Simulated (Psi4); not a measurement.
# U-wB97X-V/aug-cc-pVDZ run of CHBrF (SMILES F[CH]Br)

Aim: the energy change on altering one bond length of CHBrF at U-wB97X-V/aug-cc-pVDZ, from 2 runs. 

The results are computed with Psi4 1.11.

2 further runs of the same task are left out: 2 set aside as unsound or not needed.

### 1 Starting point

The species is CHBrF (4 atoms), meant as a doublet with charge 0. SMILES: `F[CH]Br`. The coordinates come from a PBE0-D4/def2-TZVP relaxation.

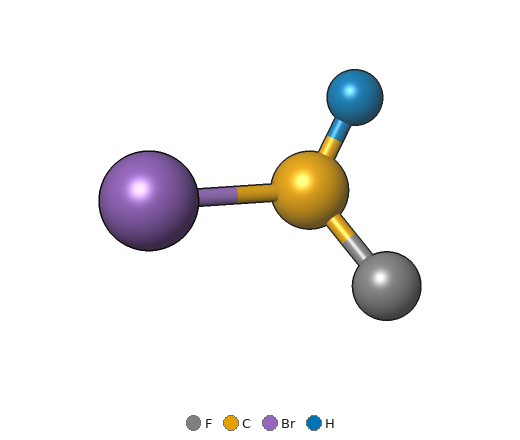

The structure, seen from a chosen angle (fluorine grey, carbon amber, bromine purple, hydrogen blue).

### 2 The energy at U-wB97X-V/aug-cc-pVDZ

job.in

```
memory 1600 mb

molecule {
  0 2
  F     -0.51646215    -1.97967709     1.49118288
  C      0.42424351    -0.35621337    -0.15949288
  Br    -1.94679585     1.64273892    -1.82453057
  H      2.14370532     0.57920106     0.45447913
  units bohr
  symmetry c1
  no_reorient
  no_com
}

set {
  reference            uks
  puream               true
  e_convergence        1e-09
  d_convergence        1e-08
  scf_type             pk
  dft_radial_points    99
  dft_spherical_points 590
  maxiter              200
}

energy('wb97x-v/aug-cc-pVDZ')
```

On the command line:

```bash
psi4 -i job.in -o job.out -n 1
```

job.out, cut to the lines that bear on the results:

```text
[...]
  Running in c1 symmetry.
[...]
  Nuclear repulsion =  155.414724264692836
[...]
  Multiplicity = 2
[...]
  Nalpha       = 26
  Nbeta        = 25
[...]
    Number of basis functions: 91
[...]
   @UKS iter   1: -2712.23125919127642   -1.62136e+00   6.52145e-03 DIIS/ADIIS
[...]
   @UKS iter  13: -2712.34073631573074   -1.31877e-11   9.29315e-09 DIIS
[...]
   @S^2 Observed:                7.541174833E-01
[...]
    Orbital Energies [Eh]
    ---------------------
    Alpha Occupied:
       1A   -482.704801     2A    -62.583216     3A    -56.389889
       4A    -56.386851     5A    -56.386396     6A    -24.835238
       7A    -10.428839     8A     -8.839643     9A     -6.669986
      10A     -6.658146    11A     -6.657020    12A     -2.787817
      13A     -2.784583    14A     -2.783782    15A     -2.774423
      16A     -2.774406    17A     -1.405305    18A     -0.969939
      19A     -0.804043    20A     -0.671512    21A     -0.629083
      22A     -0.622366    23A     -0.497757    24A     -0.449949
      25A     -0.418920    26A     -0.329066
    Alpha Virtual:
[...]
  @UKS Final Energy: -2712.34073631573074
   => Energetics <=
    Nuclear Repulsion Energy =            155.4147242646928362
    One-Electron Energy =               -4081.1483840825758307
    Two-Electron Energy =                1296.1602815345011095
    DFT Exchange-Correlation Energy =     -82.9792869480064041
    Empirical Dispersion Energy =           0.0000000000000000
    VV10 Nonlocal Energy =                  0.2119289156577439
    Total Energy =                      -2712.3407363157311920
[...]
 Multipole Moments:
 ------------------------------------------------------------------------------------
     Multipole            Electronic (a.u.)      Nuclear  (a.u.)        Total (a.u.)
 ------------------------------------------------------------------------------------
 L = 1.  Multiply by 2.5417464519 to convert [e a0] to [Debye]
 Dipole X            :         68.4594198          -68.0968477            0.3625720
 Dipole Y            :        -37.8778329           38.1206892            0.2428563
 Dipole Z            :         50.9937791          -50.9404022            0.0533769
 Magnitude           :                                                    0.4396439
[...]
```

Run time: 43 s. Hardware: 1 thread of Intel Xeon 6975P-C (Granite Rapids), shared host; peak memory 1.2 GiB.

### 3 The distorted shape

run_ase.py

```python
import numpy as np
from ase.calculators.psi4 import Psi4
from ase import Atoms

a = Atoms(['F', 'C', 'Br', 'H'], positions=[
    [0.354044, -1.576495, 1.229646],
    [0.851844, -0.717395, 0.356146],
    [-1.030200, 0.869300, -0.965500],
    [1.761744, -0.222395, 0.681046],
])
calc = Psi4(atoms=a, method='wb97x-v', basis='aug-cc-pVDZ', memory='1600MB', num_threads=1, charge=0, multiplicity=2, label='psi4-calc', reference='uks')
calc.psi4.set_options({'puream': True, 'e_convergence': 1e-09, 'd_convergence': 1e-08, 'scf_type': 'pk', 'dft_radial_points': 99, 'dft_spherical_points': 590, 'maxiter': 200})
a.calc = calc

print(f'energy: {a.get_potential_energy():.6f} eV')
```

On the command line:

```bash
python run_ase.py
```

psi4-calc.dat, cut to the lines that bear on the results:

```text
[...]
  Running in c1 symmetry.
[...]
  Nuclear repulsion =  118.812892462698670
[...]
  Multiplicity = 2
[...]
  Nalpha       = 26
  Nbeta        = 25
[...]
    Number of basis functions: 91
[...]
   @UKS iter   1: -2711.99241567807348   -1.94440e+00   7.86401e-03 DIIS/ADIIS
[...]
   @UKS iter  23: -2712.25391019892186   -1.50067e-11   5.28294e-09 DIIS
[...]
   @S^2 Observed:                9.240406408E-01
[...]
    Orbital Energies [Eh]
    ---------------------
    Alpha Occupied:
       1A   -482.674700     2A    -62.551206     3A    -56.360042
       4A    -56.354463     5A    -56.354388     6A    -24.896821
       7A    -10.487207     8A     -8.805475     9A     -6.639148
      10A     -6.622156    11A     -6.621920    12A     -2.755227
      13A     -2.751114    14A     -2.750938    15A     -2.738307
      16A     -2.738306    17A     -1.454486    18A     -0.879307
      19A     -0.857122    20A     -0.708251    21A     -0.661332
      22A     -0.640538    23A     -0.456842    24A     -0.390230
      25A     -0.386144    26A     -0.380695
    Alpha Virtual:
[...]
  @UKS Final Energy: -2712.25391019892186
   => Energetics <=
    Nuclear Repulsion Energy =            118.8128924626986702
    One-Electron Energy =               -4008.5766981986262181
    Two-Electron Energy =                1260.1514230940927064
    DFT Exchange-Correlation Energy =     -82.8554234673161432
    Empirical Dispersion Energy =           0.0000000000000000
    VV10 Nonlocal Energy =                  0.2138959102294694
    Total Energy =                      -2712.2539101989218580
[...]
 Multipole Moments:
 ------------------------------------------------------------------------------------
     Multipole            Electronic (a.u.)      Nuclear  (a.u.)        Total (a.u.)
 ------------------------------------------------------------------------------------
 L = 1.  Multiply by 2.5417464519 to convert [e a0] to [Debye]
 Dipole X            :         -4.1360882            5.2415196            1.1054314
 Dipole Y            :          3.3374057           -3.7796310           -0.4422253
 Dipole Z            :         -3.2582367            3.9749568            0.7167201
 Magnitude           :                                                    1.3896869
[...]
```

On the terminal:

```text
energy: -73804.188147 eV
```

It took 64 s on 1 thread of Intel Xeon 6975P-C (Granite Rapids), shared host; peak memory 1.2 GiB.

### 4 Outcome

Level: U-wB97X-V/aug-cc-pVDZ.

| quantity | value |
| --- | --- |
| first shape: total energy | -2712.34074 Eh |
| first shape: dipole moment | 1.12 D |
| first shape: HOMO energy (highest over α and β) | -8.95 eV |
| first shape: LUMO energy (lowest over α and β) | -0.06 eV |
| first shape: ⟨S²⟩ | 0.754 |
| distorted shape: total energy | -2712.25391 Eh |
| distorted shape: dipole moment | 3.53 D |
| distorted shape: HOMO energy (highest over α and β) | -10.25 eV |
| distorted shape: LUMO energy (lowest over α and β) | -2.36 eV |
| distorted shape: ⟨S²⟩ | 0.924 |
| energy change with the C2–Br3 bond stretched from 1.863 to 2.794 Å | 2.363 eV |

With the C2–Br3 bond stretched from 1.863 to 2.794 Å the energy rises by 2.36 eV (54 kcal/mol). The first shape isn't relaxed at this level, so the change isn't measured from a minimum. ⟨S²⟩ (distorted shape) is 0.92 where a pure doublet has 0.75: the reference is spin-contaminated.
